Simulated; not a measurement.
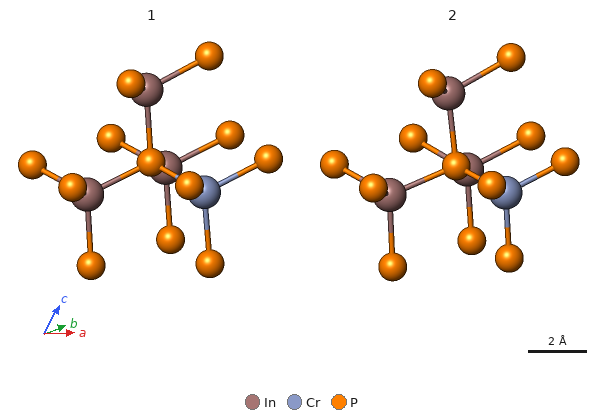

Two geometries of a defect cell of composition In63CrP64 (cell charge −1), drawn at one scale. One is the start of a relaxation, the other its converged end. A ball-and-stick model of the atoms within 4.2 Å of the atom that moves most (axes of the cell of the calculation (origin shifted)), seen from a free direction.

The calculation used an electronic-structure code, DFT, PBEsol, PAW, plane waves. Set-up: plane-wave cutoff 420 eV; k-point mesh 1 × 1 × 1; mesh shifted by (0.25, 0.25, 0.25); collinear spin; atoms relaxed in a fixed cell; force threshold 0.03 eV/Å; at most 80 steps.

Question: Which one is relaxed?

Answer: Structure 2 is the relaxed one. The atoms of the start lie slightly off their symmetric places, so part of the fall in energy undoes that. After 3 geometry steps the energy has fallen by 1.222 eV per cell of the calculation. Largest force component: 0.85 eV/Å at the start, 0.011 eV/Å at the end. The largest moves, 0.20 Å, are those of P atoms. By element the largest moves are P 0.20 Å, In 0.13 Å, Cr 0.07 Å. The cell stays as it was. Among the contacts that change: Cr–P 2.581 → 2.372 Å, Cr–P 2.547 → 2.357 Å, Cr–P 2.556 → 2.376 Å, Cr–P 2.491 → 2.356 Å. Bond angles that change, for instance: In–P–Cr 110.7° → 115.9°, In–P–In 109.2° → 104.5°, P–Cr–P 109.4° → 104.8°. Cost: 22 s on 1 × NVIDIA GB200 with 8 threads of Arm Neoverse-V2, peak memory 3 GiB.

Limits of the set-up: the cell is charged, on a uniform background, and energies carry no finite-size correction.
